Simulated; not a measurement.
**OSi₃ (SMILES O1[Si]2=[Si]=[Si]12) (triplet): density, localisation and related maps**

```tsv
atom	x (Å)	y (Å)	z (Å)
O	1.2529	-1.8248	0.1270
Si	1.5687	-2.9424	-1.1400
Si	-0.6007	-2.8148	-2.0997
Si	0.0893	-0.9555	-0.7917
```

Geometry: PBE0-D3(BJ)/def2-SVP.

Computed with isolated molecule in a Gaussian basis; Kohn-Sham density functional theory, functional PBE0.

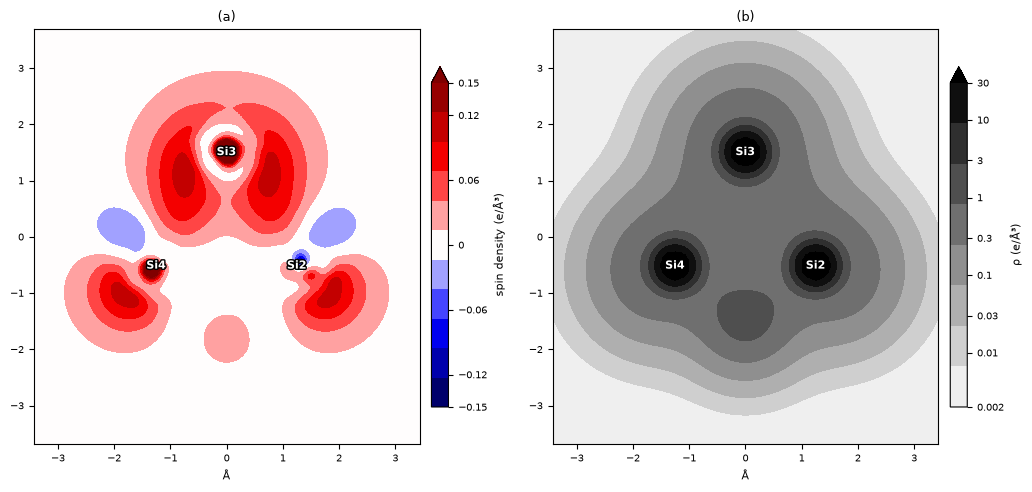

Figure 1. (a) spin density (α minus β); (b) total electron density on the plane of atoms Si2, Si4 and Si3.

### What does the map show?

- Atoms in the plane: Si.
- Si–Si (2.38 Å): ρ at the midpoint is about 0.51 e/Å³.
- Si–Si (2.50 Å): the density is about 0.42 e/Å³ at the midpoint.
- The unpaired spin (2 electrons) lies mostly on Si3 (about 0.9), Si2 (about 0.5), Si4 (about 0.5) and O1 (about 0.2), in electrons by Hirshfeld's partition.

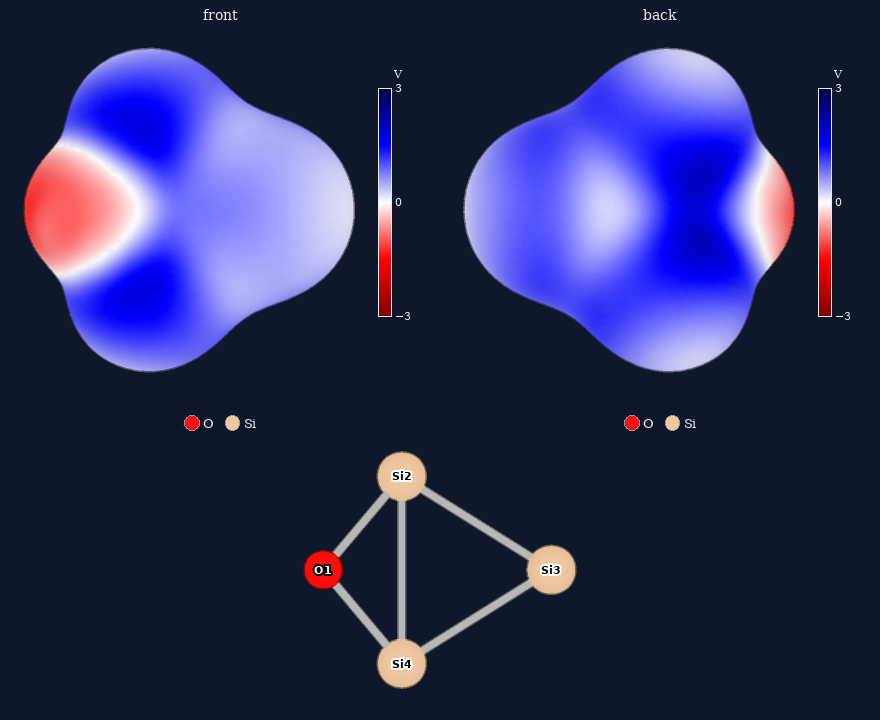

Figure 2. The electrostatic potential painted on the density surface at 0.004 e/bohr³, seen from the front and from behind; the colour scale runs from red (negative) to blue (positive). The bare structure is drawn below in the same view.

### Where is the surface potential most negative and most positive?

The most negative region (about −1.2 V) lies over O1, the most positive (about +2.0 V) over Si2 and Si4. O1 is a likely acceptor of a hydrogen bond.

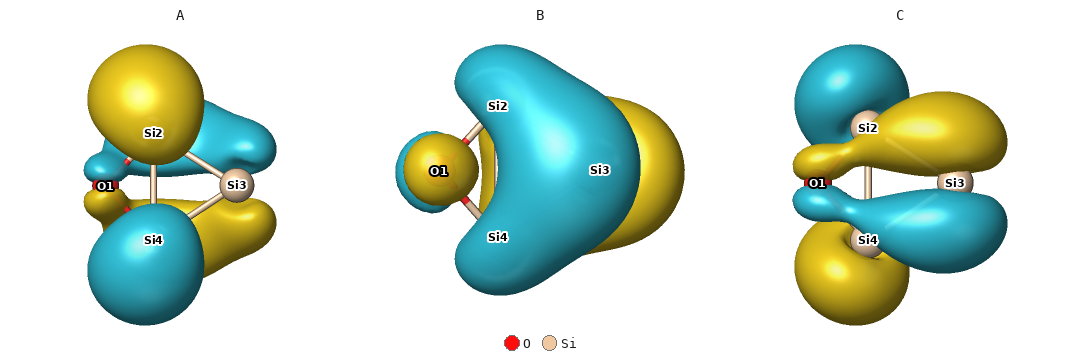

Figure 3. Three frontier orbitals at ±0.08 Å⁻³ᐟ² (yellow and cyan are the two phases), in no order.

### Which picture is the HOMO−1, the HOMO and the LUMO? All are α orbitals.

B is the HOMO−1 (α) (−6.43 eV). It lies mainly on Si3 (about 50 %), Si2 (about 20 %), Si4 (about 20 %) and O1 (about 10 %). C is the HOMO (α) (−6.04 eV). Its weight (Hirshfeld) is mainly on Si2 (about 30 %), Si4 (about 30 %) and Si3 (about 30 %); π-antibonding (π*) across Si2–Si4. A is the LUMO (α) (−2.30 eV). It lies mainly on Si2 (about 40 %), Si4 (about 40 %) and Si3 (about 15 %); π-antibonding (π*) across Si2–Si4.

### What is the gap between the highest occupied and lowest empty α orbitals?

3.74 eV between the orbital energies.

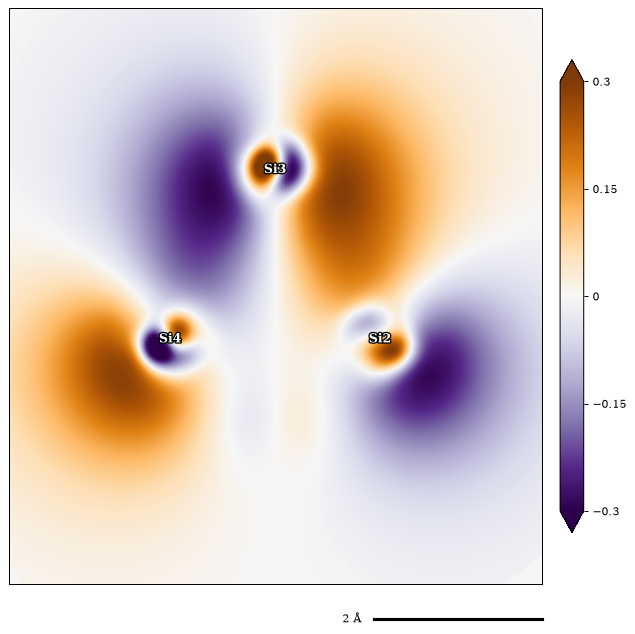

Figure 4. The HOMO (α) on the plane of atoms Si2, Si4 and Si3 (values in Å⁻³ᐟ²; the overall sign is arbitrary).

### Describe this orbital and give its energy.

By Hirshfeld shares it lies mainly on Si2 (about 30 %), Si4 (about 30 %) and Si3 (about 30 %); π-antibonding (π*) across Si2–Si4. Its energy is −6.04 eV.

Cost: the run behind this (4 atoms in its input) took 46 s of wall time on one thread of AMD EPYC (Zen 3). Launch command: `dft run input.yaml --threads 1 --pin off --max-ram 2610MiB --events-out events.jsonl --progress --plain --runs-dir runs`. The host was shared with other jobs. The program was a development build.
